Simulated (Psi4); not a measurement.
**C2H3S (SMILES C[C]=S), run twice**

Aim: a single-point energy of C2H3S at UMN12-L/pcseg-2 (density fitting).

The results are computed with Psi4 1.11.

## (1) Starting point

C2H3S has 6 atoms, charge 0, and is taken as a doublet. As SMILES, `C[C]=S`. The coordinates come from a GFN2-xTB relaxation.

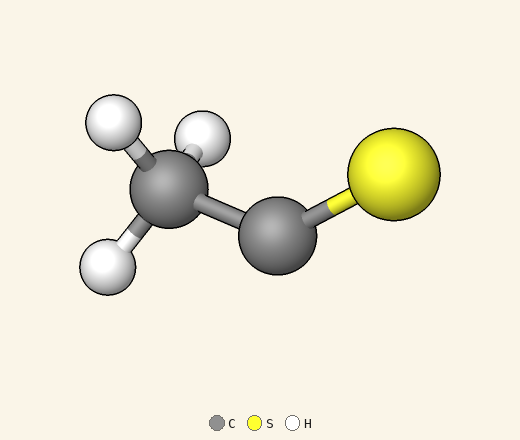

Viewed from a chosen angle; carbon grey, sulfur yellow, hydrogen white.

## (2) Try one

Contents of c2h3s.py:

```python
import psi4

psi4.set_memory(1600000000)
psi4.set_num_threads(1)
psi4.core.set_output_file('run.log', False)

m = psi4.geometry("""
0 2
C     -0.65456334     0.58547495    -0.44125105
C      0.39092764    -1.68215861     0.72459659
S      2.98506808    -2.45343143     1.96119557
H     -2.62080447     0.30375458    -0.98840235
H      0.44161010     1.06739290    -2.12259707
H     -0.54223801     2.17896761     0.86645833
units bohr
""")

options = {'basis': 'pcseg-2', 'reference': 'uks', 'scf_type': 'direct', 'ints_tolerance': 0.0001, 'maxiter': 50}
psi4.set_options(options)

e, wfn = psi4.energy('MN12-L', molecule=m, return_wfn=True)
print(f'MN12-L energy: {e:.10f} Eh')
```

The run is started by

```sh
python c2h3s.py
```

run.log:

```text
[...]
  Running in c1 symmetry.
[...]
  Nuclear repulsion =   85.236476514328089
[...]
  Multiplicity = 2
[...]
  Nalpha       = 16
  Nbeta        = 15
[...]
    Number of basis functions: 136
[...]
   @DF-UKS iter   1:  -475.62447199245480   -1.36499e-02   6.28043e-03 DIIS/ADIIS
[...]
   @UKS iter  17:  -476.04052484177464   -1.11186e-08   4.02112e-07 DIIS
[...]
   @S^2 Observed:                7.556334296E-01
[...]
    Orbital Energies [Eh]
    ---------------------
    Alpha Occupied:
       1A    -90.166508     2A    -10.581041     3A    -10.529499
       4A     -7.834137     5A     -5.755159     6A     -5.754086
       7A     -5.748613     8A     -0.823430     9A     -0.722807
      10A     -0.514756    11A     -0.427520    12A     -0.427195
      13A     -0.397548    14A     -0.297070    15A     -0.292622
      16A     -0.158971
    Alpha Virtual:
      17A     -0.098283    18A     -0.008953    19A      0.032869
      20A      0.042419    21A      0.069961    22A      0.110633
      23A      0.158273    24A      0.166511    25A      0.168815
[...]
  @UKS Final Energy:  -476.04052484177464
   => Energetics <=
    Nuclear Repulsion Energy =             85.2364765143280891
    One-Electron Energy =                -822.2947705451920228
    Two-Electron Energy =                 298.4162797662406206
    DFT Exchange-Correlation Energy =     -37.3985105771512707
    Empirical Dispersion Energy =           0.0000000000000000
    VV10 Nonlocal Energy =                  0.0000000000000000
    Total Energy =                       -476.0405248417746407
[...]
 Multipole Moments:
 ------------------------------------------------------------------------------------
     Multipole            Electronic (a.u.)      Nuclear  (a.u.)        Total (a.u.)
 ------------------------------------------------------------------------------------
 L = 1.  Multiply by 2.5417464519 to convert [e a0] to [Debye]
 Dipole X            :          3.2063490           -3.5881840           -0.3818350
 Dipole Y            :         -3.2666079            3.9682864            0.7016785
 Dipole Z            :          2.3227326           -2.7117238           -0.3889911
 Magnitude           :                                                    0.8885183
[...]
```

Standard output:

```text
MN12-L energy: -476.0405248418 Eh
```

Wall time 30 s (1 thread of Intel Xeon 6975P-C (Granite Rapids), shared host); peak memory 0.81 GiB.

## (3) Reading the log

It ran to the end. The result can't be trusted all the same.

The cause is that the screening of the two-electron integrals is far too loose. Among its listed settings the sound run differs in this, and the input shows the rest: integrals disk_df in place of direct; integral approximation program's default in place of none.

## (4) Second attempt

Contents of c2h3s.py:

```python
import psi4

psi4.set_memory(1600000000)
psi4.set_num_threads(1)
psi4.set_output_file('run.log', False)

geom = psi4.geometry("""
0 2
C     -0.65456334     0.58547495    -0.44125105
C      0.39092764    -1.68215861     0.72459659
S      2.98506808    -2.45343143     1.96119557
H     -2.62080447     0.30375458    -0.98840235
H      0.44161010     1.06739290    -2.12259707
H     -0.54223801     2.17896761     0.86645833
units au
""")

psi4.set_options(dict(basis='pcseg-2', reference='uks', scf_type='disk_df'))

energy_value, wavefunction = psi4.energy('MN12-L', return_wfn=True)
print('E =', round(energy_value, 9))
```

The run is started by

```sh
python c2h3s.py
```

run.log:

```text
[...]
  Running in c1 symmetry.
[...]
  Nuclear repulsion =   85.236476514328089
[...]
  Multiplicity = 2
[...]
  Nalpha       = 16
  Nbeta        = 15
[...]
    Number of basis functions: 136
[...]
   @DF-UKS iter   1:  -475.62444649048649   -1.36244e-02   6.28039e-03 ADIIS/DIIS
[...]
   @DF-UKS iter  11:  -476.03922728080624   -6.07666e-08   4.73762e-07 DIIS
[...]
   @S^2 Observed:                7.556428930E-01
[...]
    Orbital Energies [Eh]
    ---------------------
    Alpha Occupied:
       1A    -90.166258     2A    -10.581152     3A    -10.529288
       4A     -7.833818     5A     -5.754877     6A     -5.753887
       7A     -5.748339     8A     -0.823261     9A     -0.722582
      10A     -0.514794    11A     -0.427493    12A     -0.427208
      13A     -0.397308    14A     -0.296714    15A     -0.292440
      16A     -0.158880
    Alpha Virtual:
      17A     -0.098177    18A     -0.008647    19A      0.033400
      20A      0.042476    21A      0.069783    22A      0.110680
      23A      0.157686    24A      0.165891    25A      0.168616
[...]
  @DF-UKS Final Energy:  -476.03922728080624
   => Energetics <=
    Nuclear Repulsion Energy =             85.2364765143280891
    One-Electron Energy =                -822.2970326589349952
    Two-Electron Energy =                 298.4202421900826039
    DFT Exchange-Correlation Energy =     -37.3989133262819067
    Empirical Dispersion Energy =           0.0000000000000000
    VV10 Nonlocal Energy =                  0.0000000000000000
    Total Energy =                       -476.0392272808062444
[...]
 Multipole Moments:
 ------------------------------------------------------------------------------------
     Multipole            Electronic (a.u.)      Nuclear  (a.u.)        Total (a.u.)
 ------------------------------------------------------------------------------------
 L = 1.  Multiply by 2.5417464519 to convert [e a0] to [Debye]
 Dipole X            :          3.2063178           -3.5881840           -0.3818662
 Dipole Y            :         -3.2608091            3.9682864            0.7074773
 Dipole Z            :          2.3206919           -2.7117238           -0.3910319
 Magnitude           :                                                    0.8940089
[...]
```

The script printed:

```text
E = -476.039227281
```

It took 16 s on 1 thread of Intel Xeon 6975P-C (Granite Rapids), shared host; peak memory 1.4 GiB.

## (5) What came out

Level: UMN12-L/pcseg-2 (density fitting).

| quantity | value |
| --- | --- |
| total energy | -476.03923 Eh |
| dipole moment | 2.27 D |
| HOMO energy (highest over α and β) | -4.32 eV |
| LUMO energy (lowest over α and β) | -2.67 eV |
| ⟨S²⟩ | 0.756 |

The first attempt's energy was -0.035 eV off this one.
